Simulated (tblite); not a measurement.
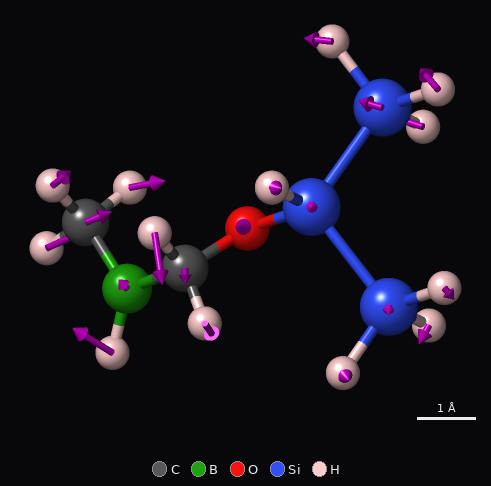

A relaxation of C2H13BOSi3. The starting structure is drawn; purple arrows show the displacements, at their true length. The two geometries are superimposed by the best rigid fit.

A ball-and-stick model, seen from a free direction.

Level of theory: GFN2-xTB geometry optimisation, gas phase in tblite. 

> What did the optimiser do to the structure, and how much energy did it gain?

An H atom moves most after the best rigid fit: 0.96 Å. Largest moves by element: H 0.96 Å, Si 0.52 Å, C 0.51 Å, O 0.51 Å, B 0.26 Å. Near-neighbour distances that change, for instance: O–Si 1.742 → 1.628 Å, Si–Si 2.235 → 2.323 Å, Si–Si 2.233 → 2.303 Å, B–C 1.595 → 1.564 Å. Among the angles between lasting bonds that change: C–O–Si 108.4° → 128.9°, Si–Si–Si 108.5° → 121.0°, O–Si–Si 108.6° → 98.8°. Among other motions, groups turn about B–C by about 60°, B–C by about 40°, O–Si by about 25°. Over 110 geometry steps the energy falls by 19.4 kcal/mol.

Run time: the GFN2-xTB geometry optimisation behind this (20 atoms in its input) took 1.8 s of wall time on one thread of Arm Neoverse N1, with a peak memory of 0.18 GiB. The host was shared with other jobs, which can slow a run.
